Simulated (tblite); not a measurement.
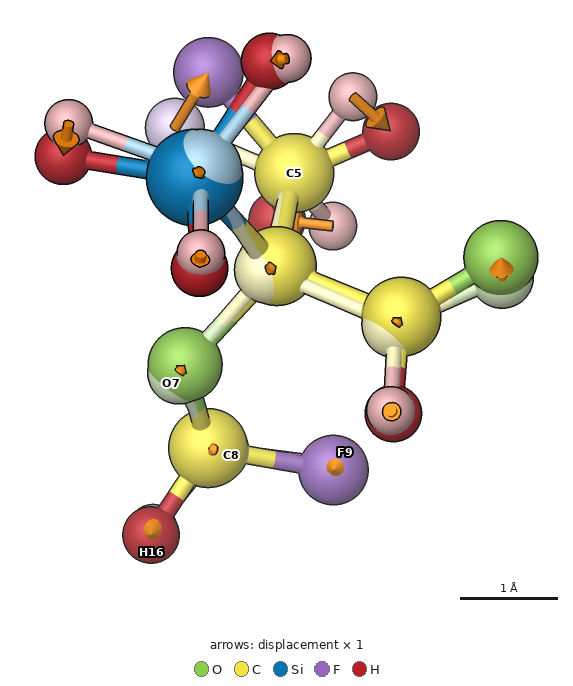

This is a relaxation of C₄H₇F₂O₂Si (multiplicity 2). The starting structure is drawn faded, the final one solid; orange arrows show the displacements, at their true length. The two geometries are superimposed by the best rigid fit.

The picture is a ball-and-stick view, seen from a free direction.

All numbers below come from GFN2-xTB geometry optimisation, gas phase (tblite). 

Atoms of which element are displaced furthest, and by how much?

Answer. Fluorine: up to 0.83 Å, against 0.59 Å for hydrogen.

What happened in the run?

Answer. Over 100 geometry steps the energy falls by 40.8 kJ/mol. An F atom moves most after the best rigid fit: 0.83 Å. By element the largest moves are F 0.83 Å, H 0.59 Å, O 0.31 Å, Si 0.12 Å, C 0.11 Å. Among the contacts that change: H–Si 1.494 → 1.457 Å, C–O 1.239 → 1.202 Å, C–C 1.513 → 1.483 Å, C–O 1.451 → 1.421 Å. Bond angles that change, for instance: Si–C–O 109.9° → 100.7°, C–Si–H 112.1° → 103.8°, O–C–F 124.7° → 116.5°. Among other motions, groups turn about C–C by about 35°.

Time and hardware: the GFN2-xTB geometry optimisation behind this (16 atoms in its input) took 0.56 s (wall time) on one thread of Arm Neoverse V2, with a peak memory of 0.18 GiB. The host was shared with other jobs, which can slow a run.
